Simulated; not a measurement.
# Ionisation potential and electron affinity of As2PtS2 (heterobilayer)

Aim: where the band edges of As2PtS2 (heterobilayer) lie below the vacuum, level by level.

Program: an electronic-structure code. Level of theory: density functionals and G0W0, plane waves, PAW, Coulomb interaction cut off across the vacuum. Results are calculated unless marked as measured.

## Step 1: The starting structure

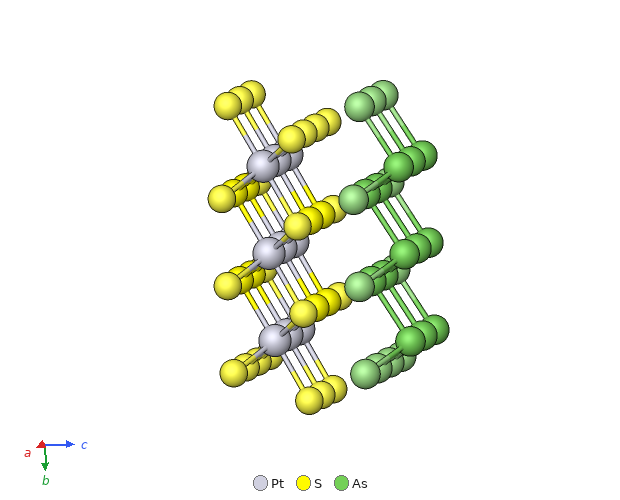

The cell as given, from the side, with the c axis across the page (platinum light grey, sulfur yellow, arsenic green). 2×2×1 cells are drawn. Some periodic images of atoms are drawn too.

The cell holds 5 atoms: 1 Pt, 2 S and 2 As. Its edges and angles: a = 3.601 Å, b = 3.601 Å, c = 35.100 Å, α = 90.0°, β = 90.0°, γ = 120.0°. Regions: layer 1 (PtS2), 3 atoms (1 Pt and 2 S); layer 2 (As-hc), 2 atoms (2 As). Vacuum lies along c.

The structure was relaxed with PBE-D3(BJ). In the band run's own cell and settings the largest force is 0.13 eV/Å. The runs that relaxed it are not among those shown. Spin-orbit coupling is left out unless a step names it. The Coulomb interaction is cut off across the vacuum.

## Step 2: PBE, 6×6×1 mesh

The cheap functional maps the bands first; the places of the edges decide which points the dearer methods must see.

This step: DFT, PBE, plane waves, PAW; PAW set soft_1.

Input file input.yaml:

```yaml
crystal:
  lattice:
    - [3.6008887354, 0.0, 0.0]
    - [-1.8004443677, 3.1184611211, 0.0]
    - [0.0, 0.0, 35.1]
  atoms:
    - { symbol: Pt, position: [0.0, 0.0, 0.4502861351] }
    - { symbol: S, position: [0.3333333333, 0.6666666667, 0.4844125448] }
    - { symbol: S, position: [0.6666666667, 0.3333333333, 0.4152999303] }
    - { symbol: As, position: [0.0, 0.0, 0.5847000697] }
    - { symbol: As, position: [0.6666666667, 0.3333333333, 0.545929321] }
  periodic: [true, true, false]
kpoints:
  mp_grid: { grid: [6, 6, 1] }
  band_path:
    path:
      - [0, 0, 0]
      - [0.5, 0, 0]
      - [0.3333333333333, 0.3333333333333, 0]
      - [0, 0, 0]
    npoints: 10
hamiltonian:
  xc: pbe
  pseudopotentials: { kind: paw, paw: { folder: soft_1 } }
scf:
  occupations: { method: fermi_dirac, width: 0.02 }
  n_extra_bands: 5
output:
  eigenvalues: true
  forces: true
  stress: true
  write_density: true
  write_potential: true
  elf: true
  volumetric_format: npy
```

Command:

```
dft run input.yaml --threads 4 --pin off --max-ram 17510MiB --backend cpu --events-out ev --progress --plain --runs-dir out
```

Numbers of over 12 decimals in the logs are rounded to 6 here.

Log:

```text
scf.n_extra_bands = 5 over 30 filled bands (N_el = 60.0): the run solves 35 bands
Engine: dft, aarch64-unknown-linux-gnu
Pseudopotentials: kind: paw
Pseudopotential: Pt, paw, valence charge 18, recommended cutoff 420 eV (normal), soft_1/Pt.paw
Pseudopotential: S, paw, valence charge 6, recommended cutoff 420 eV (normal), soft_1/S.paw
Pseudopotential: As, paw, valence charge 15, recommended cutoff 420 eV (normal), soft_1/As.paw
Functional definition: PBE
  parameter kappa = 0.804
  parameter beta = 0.066725
  exchange = pbe_x(kappa = kappa, mu = beta*pi^2/3)
  correlation = pbe_c(beta = beta)
Crystal: 5 atoms, lattice volume = 394.146 Å³
Basis set: ecut = 420 eV, 7593 PW (Γ), exchange–correlation on 50×50×480 points (8 copies of the dense FFT grid, shifted against one another)
Bands: 35, of which v1, the nominal top of the filled ones, is band 30 counted from 1 (29 counted from 0)
Symmetry: 6 space group operations
Space group: P3m1 (ITA 156), of the structure as read, at distance tolerance 7.3e-5 Å
k-points: 7 of 36 (time reversal used)
Non-local potential: Pt, projectors of the file, l = 0: 3, l = 1: 2, l = 2: 2, l = 3: 1
Non-local potential: S, projectors of the file, l = 0: 2, l = 1: 2, l = 2: 1
Non-local potential: As, projectors of the file, l = 0: 2, l = 1: 2, l = 2: 3, l = 3: 1
PAW form: soft (Blöchl's): semilocal exchange-correlation on the pseudo side does not see the compensation charge
PAW one-centre angular grid: Pt, 590 points (default); XC on 64 Gauss nodes
PAW one-centre angular grid: S, 110 points (default); XC on 64 Gauss nodes
PAW one-centre angular grid: As, 590 points (default); XC on 64 Gauss nodes
Initial density: superposition of atomic densities (neutral atoms: chi_scale 0, normalization atom)
Initial wavefunctions: pseudopotential atomic-orbital guess
Functional: x = pbe(κ = 0.804, μ = 0.219515), c = pbe(β = 0.066725)
SCF iter   1: F=—  HF=-24043.421630 eV  |F-HF|=—  |Δ(HF+E_count)|=         —  Δρ=3.92e-2  dr2=8.00e0  ethr=3.10e-3  ⟨swp⟩=15.4  Hψ=1652  notcnv=0
preconditioner: auto → Resta (q_TF=auto, 1.994 Å⁻¹)  ε∞=2.6  [insulator: Δε(μ)=1.160 eV  Ē_g=8.252 eV  σ=0.020 eV  W_gap=1.00  n_scr=22 (ndim 8)  ℏωp=10.6 eV  f_vac=0.725  D(μ)=0.00/eV (n_scr^D=0)  ε∞_Penn≈2.6  vacuum switching on, ρ_ref=4.9e-3 e/Å³]
SCF iter   2: F=—  HF=-24043.184164 eV  |F-HF|=—  |Δ(HF+E_count)|=   2.37e-1  Δρ=2.55e-2  dr2=1.45e1  ethr=3.10e-3  ⟨swp⟩=4.6  Hψ=753  notcnv=0  defer=7
preconditioner: auto → LDOS  [metal: Δε(μ)=0.063 eV  Ē_g=8.826 eV  σ=0.020 eV  W_gap=0.47  n_scr=22 (ndim 8)  ℏωp=10.6 eV  f_vac=0.727  D(μ)=2.79/eV (n_scr^D=12)  β→1.0]
SCF iter   3: F=—  HF=-24042.097647 eV  |F-HF|=—  |Δ(HF+E_count)|=    1.09e0  Δρ=6.72e-3  dr2=1.28e-1  ethr=3.10e-3  ⟨swp⟩=4.0  Hψ=550  notcnv=0  defer=4
SCF iter   4: F=—  HF=-24042.139557 eV  |F-HF|=—  |Δ(HF+E_count)|=   4.19e-2  Δρ=3.49e-3  dr2=3.78e-1  ethr=2.14e-4  ⟨swp⟩=4.6  Hψ=676  notcnv=0  defer=4
SCF iter   5: F=—  HF=-24042.099205 eV  |F-HF|=—  |Δ(HF+E_count)|=   4.04e-2  Δρ=1.31e-3  dr2=4.55e-2  ethr=2.14e-4  ⟨swp⟩=5.0  Hψ=490  notcnv=0  defer=5
SCF iter   6: F=—  HF=-24042.094216 eV  |F-HF|=—  |Δ(HF+E_count)|=   4.99e-3  Δρ=3.66e-4  dr2=1.37e-3  ethr=7.58e-5  ⟨swp⟩=3.1  Hψ=370  notcnv=0  defer=4
SCF iter   7: F=—  HF=-24042.094400 eV  |F-HF|=—  |Δ(HF+E_count)|=   1.84e-4  Δρ=2.16e-4  dr2=4.53e-4  ethr=2.29e-6  ⟨swp⟩=3.6  Hψ=601  notcnv=0  defer=4
SCF iter   8: F=—  HF=-24042.094335 eV  |F-HF|=—  |Δ(HF+E_count)|=   6.50e-5  Δρ=7.06e-5  dr2=5.84e-5  ethr=7.56e-7  ⟨swp⟩=3.0  Hψ=438  notcnv=0  defer=4
SCF iter   9: F=—  HF=-24042.094400 eV  |F-HF|=—  |Δ(HF+E_count)|=   6.42e-5  Δρ=2.48e-5  dr2=1.06e-5  ethr=9.74e-8  ⟨swp⟩=3.3  Hψ=528  notcnv=0  defer=4
SCF iter  10: F=—  HF=-24042.094399 eV  |F-HF|=—  |Δ(HF+E_count)|=   6.39e-7  Δρ=8.28e-6  dr2=6.97e-7  ethr=1.77e-8  ⟨swp⟩=3.1  Hψ=463  notcnv=0  defer=4
SCF iter  11: F=-24042.094399 eV  HF=-24042.094399 eV  |F-HF|=6.27e-8  |Δ(HF+E_count)|=   1.14e-7  Δρ=2.31e-6  dr2=8.51e-8  ethr=1.67e-10  ⟨swp⟩=21.9  Hψ=2945  notcnv=0
SCF 1 converged in 11 iterations: F = -24042.094399 eV  dr2 = 8.51e-8
[...]
NSCF: frozen V_eff on 31 k-points
WARN: The input density's exchange-correlation potential varies sharply where the density is thin. Do not read a vacuum level from v_tot or v_xc, or from such a field of the output density. On a cell that repeats whose density bears no net charge and no dipole along the vacuum's axis use v_es (v_loc + v_h of the components); under efield.dipole_correction with no amplitude use v_es + v_field, which holds any external [...]
SCF converged after 11 iterations
Free energy (F): -24042.094399 eV
Harris-Foulkes:  -24042.094399 eV  (|F-HF|=6.27e-8)
Internal energy: -24042.094399 eV  (E = F + TS)
E sigma→0 (E₀):  -24042.094399 eV
Entropy (-TS):   -0.000000 eV (-0.000 meV/atom)
Fermi energy:    -4.655196 eV
--- Per-component energies (eV) ---
  E_band       = -1726.628017
  E_kinetic    = 999.340403
  E_local      = -187763.252153  (includes V_loc(G=0)·N_el)
  E_nonlocal   = -513.847783
  E_hartree    = 93347.544459
  E_xc         = -549.961529
  E_vxc        = -582.967190  (∫ρ·V_xc dr)
  E_paw        = -14727.218024  (= ΣΔE_a)
  E_vpaw       = -561.026657  (= ΣTr[D̂ρ^β])
  E_aug_tail   = 0.001120  (compensation charges beyond the density's cutoff)
  E_ewald      = 85165.299108
  E_smearing   = -0.000000  (= −TS)
  E_closure    = -0.000000  (closes the sum)
  Σ components = -24042.094399   (vs F -24042.094399, Δ=0.00e0)
--- Forces (eV/Å), atoms counted from 1 ---
  atom   1  Pt     0.00000000     0.00000000    -0.10596496
  atom   2  S     -0.00000000     0.00000000    -0.02653838
  atom   3  S      0.00000000     0.00000000    -0.10704593
  atom   4  As     0.00000000    -0.00000000     0.13399602
  atom   5  As     0.00000000     0.00000000     0.10566921
  max |Σ_I F_I| component: 1.16e-4 eV/Å
--- 2D stress c σ (N/m, compression-positive) ---
        2.491872       0.000000       0.000000
        0.000000       2.491872       0.000000
        0.000000       0.000000       0.000000
  P = ½ c Tr σ = 2.4919 N/m
--- Band table (eV; the first three rows and the last of 7) ---
  k-point 0: bands = [... 26 lower, -6.6893, -5.7727, -5.7727, -4.9104, -3.2979, -3.2979, -3.2018, -2.0445, ... 1 higher]
  k-point 1: bands = [... 26 lower, -6.7559, -6.3607, -6.2812, -5.2413, -3.8459, -3.5474, -2.9491, -1.4592, ... 1 higher]
  k-point 2: bands = [... 26 lower, -7.5228, -6.9794, -6.9365, -5.9173, -4.3599, -3.5964, -2.9439, -1.6359, ... 1 higher]
  k-point 6: bands = [... 26 lower, -7.9129, -7.3056, -7.0874, -6.7993, -4.3356, -3.8073, -2.5449, -1.1838, ... 1 higher]
```

Elapsed: 8.9 s, on 4 threads of Arm Neoverse V1, shared host; peak memory 0.8 GiB; 34 s of CPU time.

In the SCF lines HF is the Harris–Foulkes energy and dr2 the Hartree energy of the density residual, in eV; the loop may stop once dr2 is under the threshold and the program's other checks hold. Hψ counts applications of the Hamiltonian.

This step gave:

```
filled bands                    : 30
gap                             : 0.3449 eV
valence top at                  : k = (0.033, 0.033, 0.000)
conduction bottom at            : k = (0.300, 0.000, 0.000)
least direct gap                : 0.9843 eV
cell height                     : 35.10 Å
thickness between outer atoms   : 5.946 Å
ionisation potential (top face) : 4.476 eV
electron affinity (top face)    : 4.131 eV
```

The gap is indirect, with the least direct gap 0.64 eV higher.

Planar mean of the electrostatic potential energy against height above the sheet's middle:

| height above the sheet's middle (Å) | planar mean of the electrostatic potential energy (eV) |
| --- | --- |
| -9 | 0.266 |
| -8 | 0.266 |
| -7 | 0.266 |
| -6 | 0.262 |
| -5 | 0.185 |
| -4 | -1.46 |
| -3 | -11.8 |
| -2 | -18.0 |
| -1 | -14.9 |
| 0 | -7.59 |
| 1 | -6.96 |
| 2 | -9.69 |
| 3 | -7.01 |
| 4 | -2.83 |
| 5 | -0.428 |
| 6 | -0.278 |
| 7 | -0.267 |
| 8 | -0.266 |
| 9 | -0.266 |

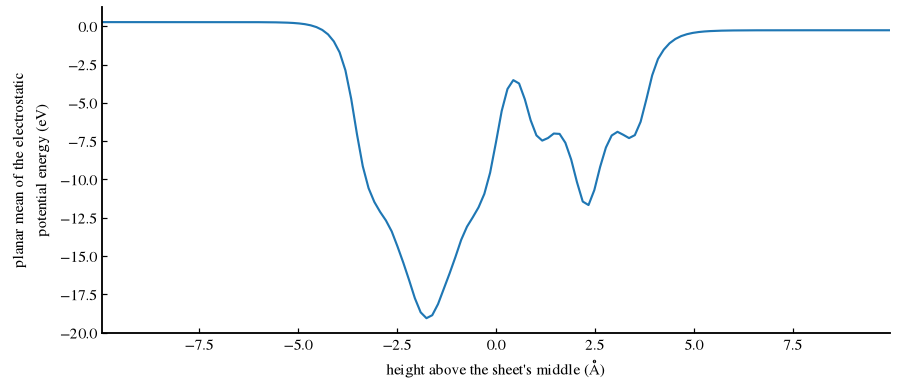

Planar mean of the electrostatic potential energy, plotted against height above the sheet's middle.

## Step 3: HSE06, 6×6×1 mesh

The screened hybrid is the usual rung above semilocal functionals: a quarter of exact exchange, cut off beyond a few ångström.

This step: DFT, HSE06, plane waves, PAW; PAW set soft_1.

input.yaml, as its differences from that of step 2:

```diff
@@ -16,12 +16,14 @@
     path:
-      - [0, 0, 0]
-      - [0.5, 0, 0]
-      - [0.3333333333333, 0.3333333333333, 0]
-      - [0, 0, 0]
-    npoints: 10
+      - [0.0, 0.0, 0.0]
+      - [0.5, 0.0, 0.0]
+      - [0.3333333333, 0.3333333333, 0.0]
+      - [0.0333333333, 0.0333333333, 0.0]
+      - [0.3, 0.0, 0.0]
+      - [0.1, 0.1, 0.0]
+    npoints: 1
 hamiltonian:
-  xc: pbe
+  xc: hse06
   pseudopotentials: { kind: paw, paw: { folder: soft_1 } }
 scf:
-  occupations: { method: fermi_dirac, width: 0.02 }
+  occupations: { method: fixed }
   n_extra_bands: 5
@@ -29,7 +31 @@
   eigenvalues: true
-  forces: true
-  stress: true
-  write_density: true
-  write_potential: true
-  elf: true
-  volumetric_format: npy
```

Log:

```text
[...]
davidson cushion auto → on  (no smearing: the cushion is to keep the highest requested band from converging to the state above it; pin scf.eigensolver.cushion to override)
Crystal: 5 atoms, lattice volume = 394.146 Å³
Basis set: ecut = 420 eV, 7593 PW (Γ)
Bands: 35, of which v1, the nominal top of the filled ones, is band 30 counted from 1 (29 counted from 0)
Symmetry: 6 space group operations
[...]
k-points: 7 of 36 (time reversal used)
[...]
iter 1 solved again at ethr=1.40e-2 eV; its pass at ethr=1.00e-1 eV (dr2=8.39e0 eV) is discarded
[...]
SCF iter  12: F=-24042.098849 eV  HF=-24042.098855 eV  |F-HF|=6.10e-6  |Δ(HF+E_count)|=   1.57e-5  Δρ=2.87e-5  dr2=6.97e-6  ethr=9.69e-8  ⟨swp⟩=3.3  Hψ=580  notcnv=0
SCF 1 stopped early in 12 iterations: F = -24042.098849 eV  dr2 = 6.97e-6
[...]
NSCF: frozen V_eff on 6 k-points
hybrid SCF converged: 2 outer / 13 inner (+12 warm-up), last move |dexx| = 3.99e-6 eV, tail = 1.64e-7 eV
Stability not checked: this state was not tested for a lower state beside it, because the functional holds exact exchange (a hybrid, or Hartree-Fock), whose exchange loop this test does not read (fock_operator; see scf.lower_state_search)
Free energy (F): -24047.460352 eV
Frozen-core exchange: fock
[...]
Internal energy: -24047.460352 eV  (E = F + TS)
E sigma→0 (E₀):  -24047.460352 eV
Fermi energy:    -5.111469 eV
[...]
--- Band table (eV; the first three rows and the last of 7) ---
  k-point 0: bands = [... 26 lower, -7.2872, -6.2184, -6.2184, -5.1115, -3.1616, -3.1616, -2.9114, -1.6978, ... 1 higher]
  k-point 1: bands = [... 26 lower, -7.4037, -7.1013, -6.8195, -5.5674, -3.7464, -3.4006, -2.6967, -1.0460, ... 1 higher]
  k-point 2: bands = [... 26 lower, -8.3077, -7.7984, -7.6819, -6.3621, -4.2307, -3.4299, -2.7101, -1.2881, ... 1 higher]
  k-point 6: bands = [... 26 lower, -8.6810, -8.1086, -7.9391, -7.7029, -4.1943, -3.6014, -2.2677, -0.7651, ... 1 higher]
  the weakly bound empty levels are not read free of the cell's end (exact_exchange)
```

Wall time 2.8 min (4 threads); peak memory 6.2 GiB.

This step gave:

```yaml
gap: 0.7155 eV
valence_top_at: k = (0.033, 0.033, 0.000)
conduction_bottom_at: k = (0.300, 0.000, 0.000)
least_direct_gap: 1.414 eV
cell_height: 35.10 Å
thickness_between_outer_atoms: 5.946 Å
ionisation_potential_top_face: 4.753 eV
electron_affinity_top_face: 4.037 eV
exact_exchange_fraction: 0.25
```

The gap stands +0.37 eV against PBE.

## Step 4: G0W0@PBE, 264 bands, 6×6×1 mesh

Now the one-shot GW correction: screening in the RPA, then the self-energy of the levels asked for. This step takes PAW set soft_1 files.

This step: G0W0 on PBE, plane waves, PAW; PAW set soft_1.

input.yaml, as its differences from that of step 3:

```diff
@@ -14,13 +14,4 @@
   mp_grid: { grid: [6, 6, 1] }
-  band_path:
-    path:
-      - [0.0, 0.0, 0.0]
-      - [0.5, 0.0, 0.0]
-      - [0.3333333333, 0.3333333333, 0.0]
-      - [0.0333333333, 0.0333333333, 0.0]
-      - [0.3, 0.0, 0.0]
-      - [0.1, 0.1, 0.0]
-    npoints: 1
 hamiltonian:
-  xc: hse06
+  xc: pbe
   pseudopotentials: { kind: paw, paw: { folder: soft_1 } }
@@ -28,4 +19,7 @@
   occupations: { method: fixed }
-  n_extra_bands: 5
-output:
-  eigenvalues: true
+gw:
+  n_empty_bands: 234
+  ecut_chi: 41
+  qp_bands: [v2, c2]
+  qp_kpoints: band_edges
+  screening: { model: contour_deformation }
```

Log:

```text
[...]
Crystal: 5 atoms, lattice volume = 394.146 Å³
Basis set: ecut = 420 eV, 7593 PW (Γ)
Bands: 36, of which v1, the nominal top of the filled ones, is band 30 counted from 1 (29 counted from 0)
Symmetry: 6 space group operations
[...]
k-points: 7 of 36 (time reversal used)
[...]
1    32     -3.5474   -16.3816    -2.6910   -19.8363  0.7020    -2.7531    -2.7837  root
[...]
6    29     -7.0874   -25.3199     3.8105   -21.5669  0.7001    -7.0300    -7.0298  root
     6    30     -6.7993   -23.8241     3.5004   -20.3775  0.6868    -6.7457    -6.7455  root
     6    31     -4.3356   -16.2256    -2.7890   -19.7268  0.7175    -3.5980    -3.6235  root
     6    32     -3.8073   -15.9404    -3.0517   -19.7327  0.7072    -3.0312    -3.0667  root
[key lines of the parts left out:]
SCF converged after 15 iterations
Free energy (F): -24042.094437 eV
Fermi energy:    -4.910486 eV
```

Wall time 1.9 min (4 threads); peak memory 2.6 GiB; 7.4 min of CPU time.

Numbers from this step:

```
bands summed                                 : 264
plane waves in the screening matrix          : 211
G0W0 gap on the mesh                         : 1.127 eV
k of the valence top                         : 0, 0, 0
k of the conduction bottom                   : 0, 0.3333, 0
starting gap on the mesh                     : 0.5506 eV
least direct G0W0 gap on the computed points : 1.886 eV
```

The gap on the mesh goes from 0.55 eV to 1.13 eV, a correction of +0.58 eV. Between the two edge states, bare exchange in place of the xc potential would open the gap by 3.76 eV, and correlation takes back 3.18 eV. The start differs from the 0.34 eV found before because this mesh misses an edge.

## Step 5: G0W0@PBE, 611 bands, 6×6×1 mesh

Another rung: the empty bands reach about as high as the screening cutoff, so the two stay in balance.

input.yaml, as its differences from that of step 4:

```diff
@@ -19,5 +19,6 @@
   occupations: { method: fixed }
+  convergence: { dr2_threshold: 1.0e-10 }
 gw:
-  n_empty_bands: 234
-  ecut_chi: 41
+  n_empty_bands: 581
+  ecut_chi: 75.0
   qp_bands: [v2, c2]
```

Log:

```text
[...]
Crystal: 5 atoms, lattice volume = 394.146 Å³
Basis set: ecut = 420 eV, 7593 PW (Γ)
Bands: 36, of which v1, the nominal top of the filled ones, is band 30 counted from 1 (29 counted from 0)
Symmetry: 6 space group operations
[...]
k-points: 7 of 36 (time reversal used)
[...]
1    32     -3.5474   -16.3816    -2.9653   -19.8363  0.6944    -3.0447    -3.0580  root
[...]
6    29     -7.0874   -25.3198     3.5592   -21.5669  0.6927    -7.2801    -7.2811  root
     6    30     -6.7993   -23.8240     3.2433   -20.3775  0.6815    -7.0049    -7.0026  root
     6    31     -4.3356   -16.2256    -3.0280   -19.7267  0.7118    -3.8522    -3.8626  root
     6    32     -3.8073   -15.9404    -3.3166   -19.7327  0.7010    -3.3171    -3.3317  root
[key lines of the parts left out:]
SCF converged after 19 iterations
Free energy (F): -24042.094437 eV
Fermi energy:    -4.910444 eV
```

Wall time 12 min (4 threads); peak memory 7.2 GiB.

Numbers from this step:

```yaml
bands_summed: 611
plane_waves_in_the_screening_matrix: 631
g0w0_gap_on_the_mesh: 1.167 eV
k_of_the_valence_top: 0, 0, 0
k_of_the_conduction_bottom: 0, 0.3333, 0
starting_gap_on_the_mesh: 0.5506 eV
least_direct_g0w0_gap_on_the_computed_points: 1.905 eV
```

Against the run with 6×6×1 mesh, 234 empty bands, screening to 41 eV, PAW set soft_1 files, the gap moves by +0.04 eV.

## Step 6: Edges on one scale

Energies in eV below the vacuum level of the top face. Times are wall times on 4 threads of Arm Neoverse V1, shared host, good to a factor of about two.

| level | mesh | ionisation potential | electron affinity | difference | time |
| --- | --- | --- | --- | --- | --- |
| PBE | 6×6×1 | 4.48 | 4.13 | 0.34 | 8.9 s |
| HSE06 | 6×6×1 | 4.75 | 4.04 | 0.72 | 2.8 min |
| G0W0@PBE, 264 bands | 6×6×1 | 4.55 | 3.43 | 1.13 | 1.9 min |
| G0W0@PBE, 611 bands | 6×6×1 | 4.83 | 3.67 | 1.17 | 12 min |

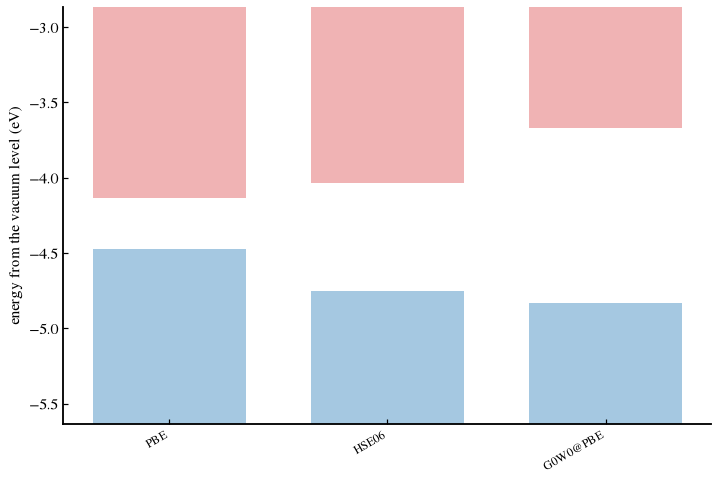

Valence (lower) and conduction (upper) bands against the vacuum level.

## Step 7: What came out

```
PBE                                           : IP 4.48 eV, EA 4.13 eV
HSE06                                         : IP 4.75 eV, EA 4.04 eV
G0W0@PBE, 611 bands (short of the band limit) : IP 4.83 eV, EA 3.67 eV
estimated G0W0 limit                          : IP 5.05 eV, EA 3.85 eV
known limits                                  : not at the basis limit; coarse mesh for a sheet; no spin polarisation; d states lean on the start; no spin-orbit coupling
```

What this shows: From 264 to 611 bands the ionisation potential grows by +0.28 eV while the gap changes by +0.04 eV. A line in one over the bands estimates limits of 5.05 eV and 3.85 eV. The sheet has a dipole: the vacuum levels of its two faces differ (by 0.53 eV in one of the runs), so the bottom face's values shift. The 6×6×1 mesh misses a band edge: over a band path and the mesh of a run apart the PBE gap is 0.34 eV, so the G0W0 gap over the zone may lie about 0.21 eV below its value on the mesh. Absolute G0W0 levels, the valence edge above all, usually converge more slowly with bands than the gap, and all values hold for this one mesh. The mesh in the plane is coarse for a sheet; gap and any exciton binding can still move on denser ones. The runs have no spin polarisation. For a closed low-spin shell that is the natural state; where a d or f shell is open it is a constraint, and the gap is then not the crystal's own. With d states at the gap, one-shot GW leans hard on its start. The many-body steps are scalar-relativistic: spin-orbit coupling is not in them.

[Paths, hosts, dates, memory and timing lines, banners, echoed tables and standing remarks are left out of the program output.]

[Logs are printed without paths, hosts, clocks, repeated set-up lines and the standing remarks that a program may print on its own settings, such as how far it seeks lower states.]

[Runs of the session that timed out or met a known fault of the program may be left out.]

[Cells called generated may have been cut or substituted from an entry of the Crystallography Open Database or the Materials Project.]

[Hosts, paths, dates, database ids (printed as entryN), source tags and the programs' standing remarks are cut or masked in the printed files.]
